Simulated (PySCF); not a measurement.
**C₄H₆BNO₃: density, localisation and related maps**

Input file:

```
{"job": {"kind": "uv", "xc": "wB97X-D", "basis": "def2-SVPD", "nstates": 8, "ntriplets": 3}, "charge": 0, "multiplicity": 1}
N     -1.381149     1.809843     1.985048
C     -0.959817     1.496204     0.970636
C     -0.406745     1.080165    -0.311136
C     -1.045755    -0.248270    -0.747854
C     -0.565208    -1.348209     0.199351
O      0.844284    -1.386326     0.287113
B      1.566999    -0.254868     0.093116
O      2.910883    -0.329063     0.173632
O      0.999609     0.969130    -0.216627
H     -0.615095     1.874872    -1.043577
H     -0.712410    -0.472555    -1.763075
H     -2.132730    -0.174984    -0.728387
H     -0.884914    -2.333381    -0.154666
H     -0.976304    -1.181553     1.204192
H      3.353937     0.506985     0.030322
```

Command:

```sh
OMP_NUM_THREADS=1 python probes_run.py task.json out
```

Geometry: GFN2-xTB.

These are results of wB97X-D/def2-SVPD, SCF density, gas phase in PySCF, not measurements.

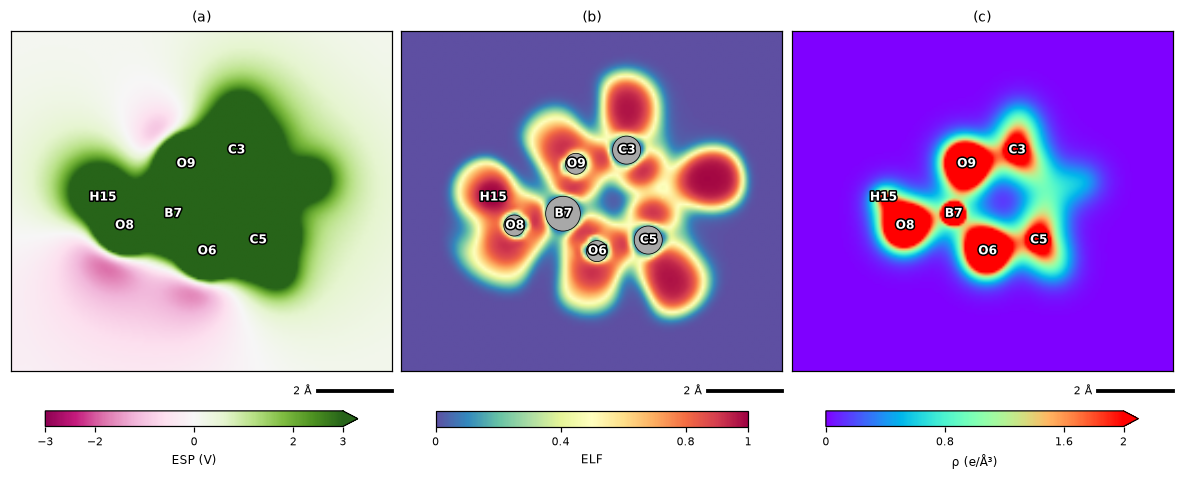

Figure 1. (a) molecular electrostatic potential; (b) ELF; (c) total electron density on the plane of atoms O6, B7 and O9. Grey discs cover the atomic cores in the ELF map.

### Interpret the plot.

Atoms in the plane: C, O, B and H. B–O (1.35 Å): the density is about 2.2 e/Å³ at the midpoint; the ELF peaks at about 0.90 between the atoms, as expected for a short, strongly polar bond. C–O (1.41 Å): ρ is about 2 e/Å³ halfway, with its minimum of 1.7 e/Å³ about 0.5 Å from C; the ELF peaks at about 0.90 between the atoms, as expected for a shared but strongly polarised pair. O–H (0.96 Å): the density is about 3.8 e/Å³ at the midpoint; the ELF climbs to about 1 towards the hydrogen, as it does in any bond to H; a covalent bond by its length. The ELF also peaks beside O6, O8 and O9, away from the bonds: lone-pair regions. In this plane, outside the dense part of the molecule, the potential is most negative (−1.8 V) near O8.

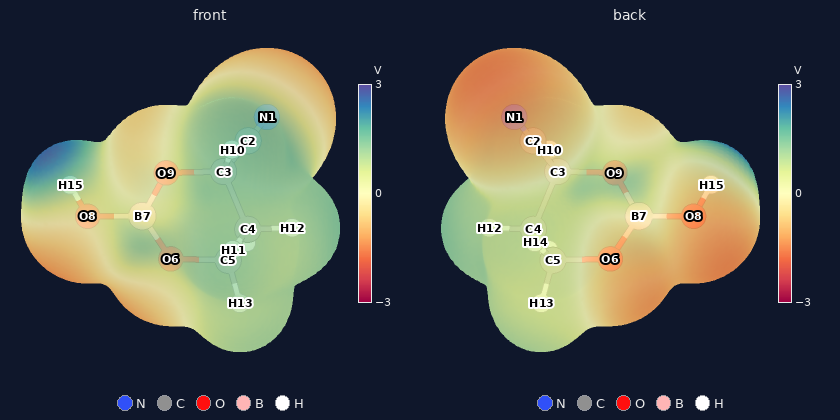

Figure 2. The electrostatic potential painted on the density surface at 0.002 e/bohr³, seen from the front and from behind; the colour scale runs from red (negative) to blue (positive).

### Which sites attract a positive test charge, and which a negative one?

A positive charge is drawn to the negative regions and a negative charge to the positive ones. The most negative region (about −1.6 V, or −37 kcal/mol for a unit charge) lies over N1, the most positive (about +2.6 V, or +60 kcal/mol for a unit charge) over H15. N1 is a likely acceptor of a hydrogen bond.

Cost: the TDDFT wB97X-D/def2-SVPD run behind this (15 atoms in its input) took 83 s of wall time on one thread of Arm Neoverse V1, with a peak memory of 1 GiB. The host was shared with other jobs, which can slow a run.
